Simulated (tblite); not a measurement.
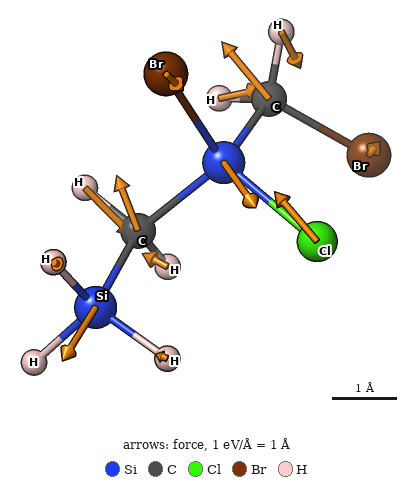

Starting geometry of C2H7Br2ClSi2 with the computed forces as orange arrows. The picture is a ball-and-stick view, seen from a free direction.

The calculation used tblite, GFN2-xTB geometry optimisation, gas phase. 

**Is this structure relaxed? If not, where do the atoms go?**

It isn't relaxed: the largest force vector, on a Si atom, is 1.39 eV/Å. The final displacements have little in common with the starting forces (cosine between the two patterns 0.22). The energy falls by 8.69 kcal/mol in 85 geometry steps. The atom that moves furthest after the best rigid fit is a Br atom (0.88 Å). Largest moves by element: Br 0.88 Å, H 0.82 Å, Cl 0.45 Å, C 0.18 Å, Si 0.14 Å. Some distances before and after: Br–Cl 3.402 → 3.911 Å, Cl–Si 2.103 → 2.015 Å, C–Si 1.868 → 1.916 Å, C–H 1.123 → 1.091 Å. Among the angles between lasting bonds that change: H–C–H 113.6° → 106.2°, C–Si–C 105.1° → 112.3°, Br–Si–C 110.1° → 103.1°. Among other motions, groups turn about C–Si by about 45°. Cost: 1.7 s on 1 thread of Arm Neoverse N1, on a shared host.
